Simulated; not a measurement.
**Run report: Ti, single-point calculation**

Ti (Fm-3m, 1 atom in the cell), computed with DFT, LDA, PAW with the program's default frozen-core files, scalar-relativistic, no spin polarisation.

Its volume is 0.60 times that of the source entry. It belongs to a series of runs on one base structure; here: volume scaled by 0.601, to set the pressure. Figures and captions count atoms from 1; the log counts them from 0 in places.

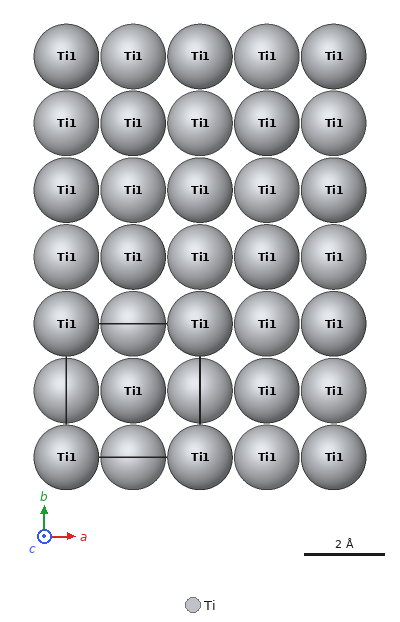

Figure 1. The structure (spheres-only view of the cell 4 times as large as that of the calculation, set on its symmetry axes, repeated 2 × 3 × 1, along the c axis; atoms are numbered from 1 in the order of the input). An atom can appear more than once, as a periodic image.

## Input file
```yaml
crystal:
  lattice:
    - [0.0, 1.6897964484, 1.6897964484]
    - [1.6897964484, 0.0, 1.6897964484]
    - [1.6897964484, 1.6897964484, 0.0]
  atoms:
    - { symbol: Ti, position: [0.0, 0.0, 0.0] }
kpoints:
  mp_grid: { grid: [19, 19, 19] }
scf:
  occupations: { method: fermi_dirac, width: 0.1 }
hamiltonian:
  xc: lda
  pseudopotentials: { kind: paw }
output:
  forces: true
  stress: true
  eigenvalues: true
```

Machine: 1 thread of Arm Neoverse V1, 24 GiB of memory available, shared host.

Command:
```bash
dft run input.yaml --threads 1 --pin off --max-ram 3584MiB --backend cpu --events-out ev --progress --plain --runs-dir out
```

## Log
```
Engine: dft, aarch64-unknown-linux-gnu
Pseudopotentials: kind: paw
Pseudopotential: Ti, paw, valence charge 12, recommended cutoff 420 eV (normal), Ti.paw
Functional definition: SPW92
  exchange = slater_x
  correlation = pw_c
Crystal: 1 atoms, lattice volume = 9.650 Å³
Basis set: ecut = 420 eV, 169 PW (Γ)
Bands: 10, of which v1, the nominal top of the filled ones, is band 6 counted from 1 (5 counted from 0)
Symmetry: 48 space group operations
Space group: Fm-3m (ITA 225), of the structure as read, at distance tolerance 2.1e-5 Å
k-points: 220 of 6859
Non-local potential: Ti, projectors of the file, l = 0: 3, l = 1: 2, l = 2: 3, l = 3: 1
PAW form: soft (Blöchl's): semilocal exchange-correlation on the pseudo side does not see the compensation charge
PAW frozen core: Ti, regenerated for the run's functional, and the local potential with it (the file was generated under x = pbe(κ = 0.804, μ = 0.2195149727645171), c = pbe(β = 0.06672455060314922))
PAW one-centre angular grid: Ti, 590 points (default); XC on 64 Gauss nodes
Initial density: superposition of atomic densities (neutral atoms: chi_scale 0, normalization atom), corrected by the library's trained network
Initial wavefunctions: pseudopotential atomic-orbital guess
Functional: x = slater, c = lda
SCF iter   1: F=—  HF=-2448.375458 eV  |F-HF|=—  |Δ(HF+E_count)|=         —  Δρ=2.98e-2  dr2=4.17e-2  ethr=1.77e-3  ⟨swp⟩=4.2  Hψ=11151  notcnv=0
preconditioner: auto → none  [metal: Δε(μ)=0.007 eV  Ē_g=24.865 eV  σ=0.100 eV  W_gap=0.02  n_scr=0 (ndim 8)  ℏωp=37.8 eV  f_vac=0.000  D(μ)=0.73/eV (n_scr^D=8)]
SCF iter   2: F=—  HF=-2448.357529 eV  |F-HF|=—  |Δ(HF+E_count)|=   1.79e-2  Δρ=1.03e-2  dr2=1.72e-3  ethr=3.47e-4  ⟨swp⟩=3.0  Hψ=6001  notcnv=0
SCF iter   3: F=—  HF=-2448.357336 eV  |F-HF|=—  |Δ(HF+E_count)|=   1.93e-4  Δρ=4.71e-3  dr2=3.53e-4  ethr=1.44e-5  ⟨swp⟩=1.0  Hψ=2200  notcnv=0
SCF iter   4: F=—  HF=-2448.357309 eV  |F-HF|=—  |Δ(HF+E_count)|=   2.65e-5  Δρ=6.30e-5  dr2=2.63e-7  ethr=2.94e-6  ⟨swp⟩=1.0  Hψ=2200  notcnv=0
SCF iter   5: F=—  HF=-2448.357312 eV  |F-HF|=—  |Δ(HF+E_count)|=   3.20e-6  Δρ=9.13e-6  dr2=4.21e-9  ethr=2.19e-9  ⟨swp⟩=2.0  Hψ=2658  notcnv=0
SCF iter   6: F=-2448.357312 eV  HF=-2448.357312 eV  |F-HF|=1.82e-12  |Δ(HF+E_count)|=  9.45e-10  Δρ=1.53e-6  dr2=9.68e-11  ethr=3.51e-11  ⟨swp⟩=1.3  Hψ=6744  notcnv=0
SCF 1 converged in 6 iterations: F = -2448.357312 eV  dr2 = 9.68e-11
  greatest PAW one-centre occupation: 0.999 electrons in one spin orbital (limit 2), on the Ti atom at site 0 (counted from 0), in its partial waves of l = 0
```

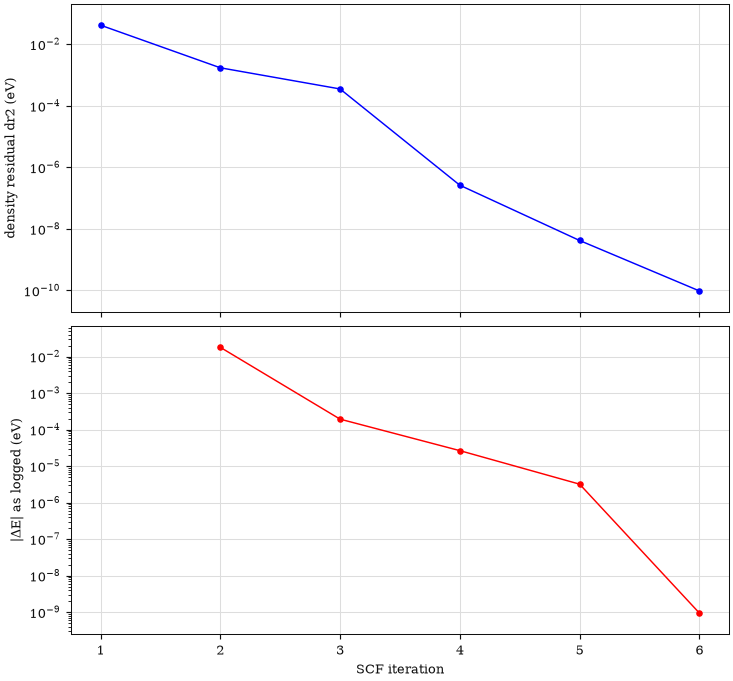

Figure 2. Convergence of the self-consistent field: density residual dr2 and size of the energy change against the SCF iteration. The residual falls at every step.

```
SCF converged after 6 iterations
Free energy (F): -2448.357312 eV
Harris-Foulkes:  -2448.357312 eV  (|F-HF|=1.82e-12)
Internal energy: -2448.332975 eV  (E = F + TS)
E sigma→0 (E₀):  -2448.345144 eV
Entropy (-TS):   -0.024338 eV (-24.338 meV/atom)
Fermi energy:    25.004206 eV
--- Per-component energies (eV) ---
  E_band       = -11.322820
  E_kinetic    = 293.790808
  E_local      = -479.714835  (includes V_loc(G=0)·N_el)
  E_nonlocal   = 17.092402
  E_hartree    = 233.387830
  E_xc         = -102.448789
  E_vxc        = -129.257201  (∫ρ·V_xc dr)
  E_paw        = -1004.245556  (= ΣΔE_a)
  E_vpaw       = -180.009537  (= ΣTr[D̂ρ^β])
  E_aug_tail   = 0.000093  (compensation charges beyond the density's cutoff)
  E_ewald      = -1406.520878
  E_core_change = 0.325950  (= ΣΔE_core)
  E_smearing   = -0.024338  (= −TS)
  E_closure    = 0.000000  (closes the sum)
  Σ components = -2448.357312   (vs F -2448.357312, Δ=0.00e0)
--- Forces (eV/Å), atoms counted from 1 ---
  atom   1  Ti    -0.00000000    -0.00000000     0.00000000
  max |Σ_I F_I| component: 4.62e-32 eV/Å
--- Stress (GPa, compression-positive) ---
      135.921457      -0.000000       0.000000
       -0.000000     135.921457       0.000000
        0.000000      -0.000000     135.921457
  P = ⅓ Tr σ = 135.9215 GPa (1359.215 kbar)
--- Band table (eV; the first three rows and the last of 220) ---
  k-point 0: bands = ["-31.1665", "-5.3577", "-5.3577", "-5.3577", "19.0923", "25.7778", "25.7778", "25.7778", "29.2662", "29.2662"]
  k-point 1: bands = ["-31.1387", "-5.4709", "-5.3699", "-5.3699", "19.2569", "25.6643", "25.8477", "25.8477", "29.2077", "29.2077"]
  k-point 2: bands = ["-31.0576", "-5.7933", "-5.4051", "-5.4051", "19.7183", "25.3764", "26.0317", "26.0317", "29.0696", "29.0696"]
  k-point 219: bands = ["-29.6778", "-7.8660", "-7.7250", "-6.7244", "21.6186", "24.0747", "24.8064", "28.4888", "32.2639", "40.6336"]
```

## Summary

- outcome: converged
- space group (tolerance 0.01 Å): Fm-3m (225)
- electrons treated: 12
- free energy: −2448.3573 eV
- Fermi energy: 25.004 eV
- pressure: 135.92 GPa
- largest force (length of the vector): under 0.001 eV/Å
- wall time: 1.6 s
- peak memory: 0.28 GiB

## Notes

The cell is under a pressure of 136 GPa at this level, so it is not at its equilibrium volume.
